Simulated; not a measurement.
# Ca (sc type): how the settings move a single-point run

Question: which choices in the input matter for Ca (sc type)?

Program: an electronic-structure code. Level of theory: reference: DFT, PBE, PAW with the program's default frozen-core files, scalar-relativistic. These are calculated values, not measurements.

**1. The system as given**

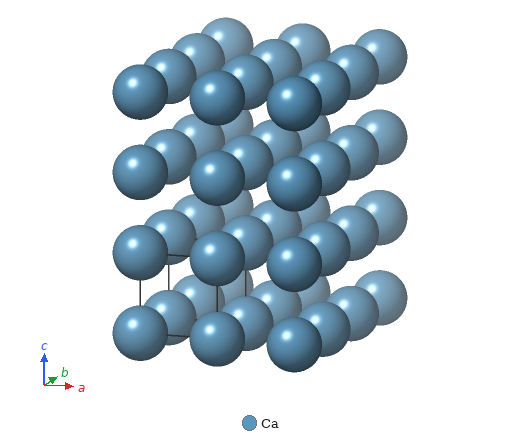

Start, viewed slightly off an axis; calcium blue. 2×3×3 cells are drawn. Atoms on the faces are drawn again on the opposite ones.

As a file:

```cif
data_structure
_symmetry_space_group_name_H-M 'P 1'
_symmetry_Int_Tables_number 1
_cell_length_a 2.5951
_cell_length_b 2.5951
_cell_length_c 2.5951
_cell_angle_alpha 90.000
_cell_angle_beta 90.000
_cell_angle_gamma 90.000
_cell_volume 17.48
loop_
_atom_site_label
_atom_site_type_symbol
_atom_site_fract_x
_atom_site_fract_y
_atom_site_fract_z
_atom_site_occupancy
Ca1 Ca 0.00000 0.00000 0.00000 1
```

**2. The reference run**

File input.yaml:

```yaml
crystal:
  lattice:
    - [2.5951491859, 0.0, 0.0]
    - [0.0, 2.5951491859, 0.0]
    - [0.0, 0.0, 2.5951491859]
  atoms:
    - { symbol: Ca, position: [0.0, 0.0, 0.0] }
kpoints:
  mp_grid: { grid: [12, 12, 12] }
  band_path:
    path:
      - [0.0, 0.0, 0.0]
      - [0.0, 0.5, 0.0]
      - [0.5, 0.5, 0.0]
      - [0.0, 0.0, 0.0]
      - [0.5, 0.5, 0.5]
      - [0.0, 0.5, 0.0]
      - [0.5, 0.5, 0.5]
      - [0.5, 0.5, 0.0]
    npoints: 8
scf:
  occupations: { method: fermi_dirac, width: 0.1 }
hamiltonian:
  xc: pbe
  pseudopotentials: { kind: paw }
output:
  forces: true
  stress: true
  eigenvalues: true
  populations: true
  dos: { projected: true, de: 0.2, e_range: [-14, 8] }
  write_density: true
  write_potential: true
  elf: true
  volumetric_format: npy
```

Started as:

```sh
$ dft run input.yaml --threads 1 --pin off --max-ram 2048MiB --backend cpu --events-out ev --progress --plain --runs-dir out
```

The main lines of its log:

```text
[...]
Basis set: ecut = 420 eV, 341 PW (Γ), exchange–correlation on 36×36×36 points (8 copies of the dense FFT grid, shifted against one another)
[...]
k-points: 84 of 1728
[...]
SCF iter   1: F=—  HF=-1814.628185 eV  |F-HF|=—  |Δ(HF+E_count)|=         —  Δρ=8.76e-3  dr2=7.31e-3  ethr=1.77e-3  ⟨swp⟩=6.3  Hψ=6139  notcnv=0
preconditioner: auto → none  [metal: Δε(μ)=0.051 eV  Ē_g=20.775 eV  σ=0.100 eV  W_gap=0.13  n_scr=6 (ndim 8)  ℏωp=25.1 eV  f_vac=0.000  D(μ)=0.32/eV (n_scr^D=0)  sad-step TF]
SCF iter   2: F=—  HF=-1814.632096 eV  |F-HF|=—  |Δ(HF+E_count)|=   3.91e-3  Δρ=5.47e-3  dr2=2.86e-3  ethr=7.31e-5  ⟨swp⟩=1.7  Hψ=1519  notcnv=0
[...]
SCF iter   5: F=-1814.635101 eV  HF=-1814.635101 eV  |F-HF|=6.74e-8  |Δ(HF+E_count)|=   4.82e-7  Δρ=2.61e-5  dr2=9.36e-8  ethr=8.44e-9  ⟨swp⟩=2.0  Hψ=1185  notcnv=0
SCF iter   6: F=-1814.635101 eV  HF=-1814.635101 eV  |F-HF|=2.51e-10  |Δ(HF+E_count)|=   3.22e-8  Δρ=2.39e-6  dr2=6.47e-10  ethr=9.36e-10  ⟨swp⟩=5.0  Hψ=3929  notcnv=0
[...]
SCF converged after 6 iterations
Free energy (F): -1814.635101 eV
[...]
E sigma→0 (E₀):  -1814.629202 eV
[...]
Fermi energy:    13.864209 eV
[...]
  P = ⅓ Tr σ = 45.5658 GPa (455.658 kbar)
[...]
```

Wall time 1.4 s (1 thread of Arm Neoverse V2, shared host); peak memory 0.25 GiB.

**3. Changing settings: mixing.algorithm msr1, mixing.beta 0.9, mixing.ndim 8**

Changes to input.yaml since step 2:

```diff
@@ -22,2 +22,3 @@
   occupations: { method: fermi_dirac, width: 0.1 }
+  mixing: { algorithm: msr1, beta: 0.9, ndim: 8 }
 hamiltonian:
@@ -30,6 +31 @@
   populations: true
-  dos: { projected: true, de: 0.2, e_range: [-14, 8] }
-  write_density: true
-  write_potential: true
-  elf: true
-  volumetric_format: npy
```

Started as:

```sh
$ dft run input.yaml --threads 1 --pin off --max-ram 2048MiB --backend cpu --events-out ev --progress --plain --runs-dir out
```

What it wrote (excerpt; [...] marks lines left out):

```text
[...]
Pseudopotentials: kind: paw
Pseudopotential: Ca, paw, valence charge 10, recommended cutoff 420 eV (normal)
Functional definition: PBE
[...]
Crystal: 1 atoms, lattice volume = 17.478 Å³
Basis set: ecut = 420 eV, 341 PW (Γ), exchange–correlation on 36×36×36 points (8 copies of the dense FFT grid, shifted against one another)
Bands: 9, of which v1, the nominal top of the filled ones, is band 5 counted from 1 (4 counted from 0)
Symmetry: 48 space group operations
Space group: Pm-3m (ITA 221), of the structure as read, at distance tolerance 2.6e-5 Å
k-points: 84 of 1728
[...]
SCF iter   1: F=—  HF=-1814.628185 eV  |F-HF|=—  |Δ(HF+E_count)|=         —  Δρ=8.76e-3  dr2=7.31e-3  ethr=1.77e-3  ⟨swp⟩=6.3  Hψ=6139  notcnv=0
[...]
SCF iter   6: F=-1814.635101 eV  HF=-1814.635101 eV  |F-HF|=8.94e-11  |Δ(HF+E_count)|=   3.30e-9  Δρ=1.55e-6  dr2=2.63e-10  ethr=2.83e-10  ⟨swp⟩=2.0  Hψ=2582  notcnv=0
[...]
NSCF: frozen V_eff on 57 k-points
SCF converged after 6 iterations
Free energy (F): -1814.635101 eV
[...]
E sigma→0 (E₀):  -1814.629202 eV
Entropy (-TS):   -0.011798 eV (-11.798 meV/atom)
Fermi energy:    13.864217 eV
[...]
--- Forces (eV/Å), atoms counted from 1 ---
  atom   1  Ca     0.00000000     0.00000000    -0.00000000
[...]
--- Stress (GPa, compression-positive) ---
       45.565735       0.000000       0.000000
        0.000000      45.565735       0.000000
        0.000000       0.000000      45.565735
  P = ⅓ Tr σ = 45.5657 GPa (455.657 kbar)
--- Band table (eV; the first three rows and the last of 84) ---
  k-point 0: bands = ["-27.6750", "-7.2291", "-7.2291", "-7.2291", "9.7491", "13.8892", "13.8892", "21.9040", "21.9040"]
[...]
--- Löwdin populations: 1 site ---
  site symbol       q [e]
     0     Ca      8.8795
  spilling = 0.112050 (of n_electrons = 10.000000)
```

It took 1.2 s on 1 thread of Arm Neoverse V2, shared host; peak memory 0.24 GiB.

Energy and cycle count are those of the reference, so the change (mixing) left the result and the number of cycles as they were.

**4. Variant: starting moments, spin_polarized true**

Changes to input.yaml since step 2:

```diff
@@ -6,3 +6,3 @@
   atoms:
-    - { symbol: Ca, position: [0.0, 0.0, 0.0] }
+    - { symbol: Ca, position: [0.0, 0.0, 0.0], spin: 3.0 }
 kpoints:
@@ -30,3 +30,2 @@
   populations: true
-  dos: { projected: true, de: 0.2, e_range: [-14, 8] }
   write_density: true
@@ -35 +34,3 @@
   volumetric_format: npy
+magnetization:
+  spin_polarized: true
```

Started as:

```sh
$ dft run input.yaml --threads 1 --pin off --max-ram 2048MiB --backend cpu --events-out ev --progress --plain --runs-dir out
```

What it wrote (excerpt; [...] marks lines left out):

```text
[...]
[... 3 set-up lines as earlier in the session ...]
[...]
Crystal: 1 atoms, lattice volume = 17.478 Å³
Basis set: ecut = 420 eV, 341 PW (Γ), exchange–correlation on 36×36×36 points (8 copies of the dense FFT grid, shifted against one another)
Bands: 11, of which v1, the nominal top of the filled ones, is band 5 counted from 1 (4 counted from 0)
[... 2 set-up lines as earlier in the session ...]
Magnetic group: BNS 221.92 (UNI 1594), of the structure as read, at distance tolerance 2.6e-5 Å
k-points: 84 of 1728
[...]
Starting moments: Σ|m| = 3 μB on 1 of 1 site
[...]
SCF iter   1: F=—  HF=-1812.805574 eV  |F-HF|=—  |Δ(HF+E_count)|=         —  Δρ=1.61e-1 (↑1.61e-1 ↓1.58e-1)  dr2=2.89e-2  dr2_m=4.06e0  M=0.474 μB ∫|m|=0.474 μB  β_m=0.30  ethr=2.91e-4  ⟨swp⟩=1.0  Hψ=17314  notcnv=0
[...]
WARN: the starting moments were not kept: the SCF closed with an absolute magnetisation of 4.4e-7 μB, where they sum to 3 μB in size (1 site). That is at most 0.1 of that sum. Measured as dr2_m measures the in/out step, that magnetisation stands 4.3e-14 eV from none, at or under the [...]
NSCF: frozen V_eff on 57 k-points
SCF converged after 15 iterations
Magnetization: 0.0000 μB (5.0000 up, 5.0000 down)
Absolute magnetization: 0.0000 μB (∫|ρ↑−ρ↓|, with the PAW one-centre terms)
Spin contamination: 0.0000 ħ² per cell (⟨S²⟩ above its minimum at these occupations)
Per-site moments (μB) at R_I (Å): [(-5.133308534006352e-8, 1.0704990391837501)]
Free energy (F): -1814.635101 eV
[...]
E sigma→0 (E₀):  -1814.629202 eV
Entropy (-TS):   -0.011798 eV (-11.798 meV/atom)
Fermi energy:    13.864222 eV
[...]
--- Forces (eV/Å), atoms counted from 1 ---
  atom   1  Ca     0.00000000     0.00000000    -0.00000000
[...]
--- Stress (GPa, compression-positive) ---
       45.565691       0.000000       0.000000
        0.000000      45.565691       0.000000
        0.000000       0.000000      45.565691
  P = ⅓ Tr σ = 45.5657 GPa (455.657 kbar)
--- Band table (eV; the first three rows and the last of 168) ---
  k-point 0 ↑: bands = ["-27.6749", "-7.2291", "-7.2291", "-7.2291", "9.7491", "13.8892", "13.8892", "21.9040", "21.9040", "21.9040", "31.0875"]
[...]
--- Löwdin populations: 1 site ---
  site symbol       q [e]    m [muB]
     0     Ca      8.8795     0.0000
  spilling = 0.112050 (of n_electrons = 10.000000)
```

Wall time 4.5 s (1 thread of Arm Neoverse V2, shared host); peak memory 0.25 GiB.

With the changed spin polarisation the energy stays within 0.5 meV/atom: no moment survives, so both runs end on the same non-magnetic state.

**5. All runs together**

| run | ending | energy change | pressure (GPa) | gap (eV) | force (eV/Å) | cycles | time |
| --- | --- | --- | --- | --- | --- | --- | --- |
| reference | converged | 0 | 45.6 | 0.00 | 0.00 | 6 | 1.4 s |
| 1: mixing.algorithm msr1, mixing.beta 0.9, mixing.ndim 8 | converged | 0.0 meV/atom | 45.6 | 0.00 | 0.00 | 6 | 1.2 s |
| 2: starting moments, spin_polarized true | converged | 0.0 meV/atom | 45.6 | 0.00 | 0.00 | 15 | 4.5 s |

Times don't compare one to one where runs were asked for different outputs or read a saved state (see the inputs); cycles may leave out searches for a lower state.

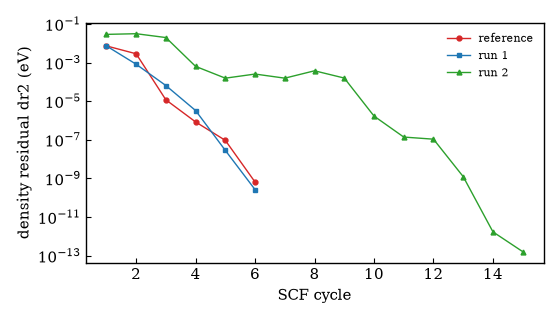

Residual by cycle in the longest SCF loop of each run; runs are numbered as in the table.

Of the converged runs whose energies compare with the reference's, none moves it noticeably. The structure is not at rest: the sound run finds 46 GPa, so these are no properties of the relaxed crystal. 
